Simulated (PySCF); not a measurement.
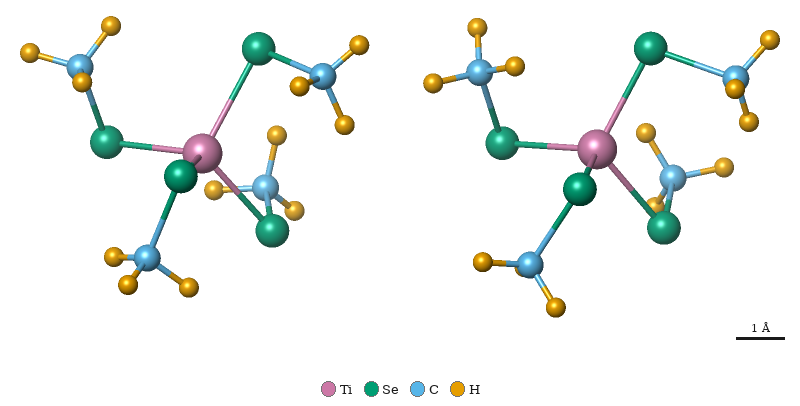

Two geometries of C₄H₁₂Se₄Ti, drawn at one scale. One is the start of a relaxation, the other its converged end. Style: ball-and-stick. Shown at a tilt.

Computed with PySCF, PBE0-D3(BJ)/def2-SVP geometry optimisation, gas phase. 

> Which geometry has the lower energy?

The right one is the relaxed one. The start comes from GFN2-xTB. Its atoms were then displaced at random by about 0.03 Å. Over 29 geometry steps the energy falls by 23.1 kcal/mol. The largest move after the best rigid fit is that of an H atom, 1.27 Å. Largest moves by element: H 1.27 Å, Se 0.44 Å, C 0.39 Å, Ti 0.16 Å. Among the contacts that change: H–Ti 3.079 → 2.541 Å, H–Ti 3.035 → 2.835 Å, C–H 1.004 → 1.098 Å, Se–Ti 2.482 → 2.398 Å. Bond angles that change, for instance: Ti–Se–C 86.6° → 96.4°, Se–Ti–Se 111.7° → 104.0°, Ti–Se–C 91.6° → 84.4°. Among other motions, groups turn about C–Se by about 55°, C–Se by about 55°, C–Se by about 45°. Cost: 22 min on 2 threads of AMD EPYC 7R43 64-Core Processor (shared host).
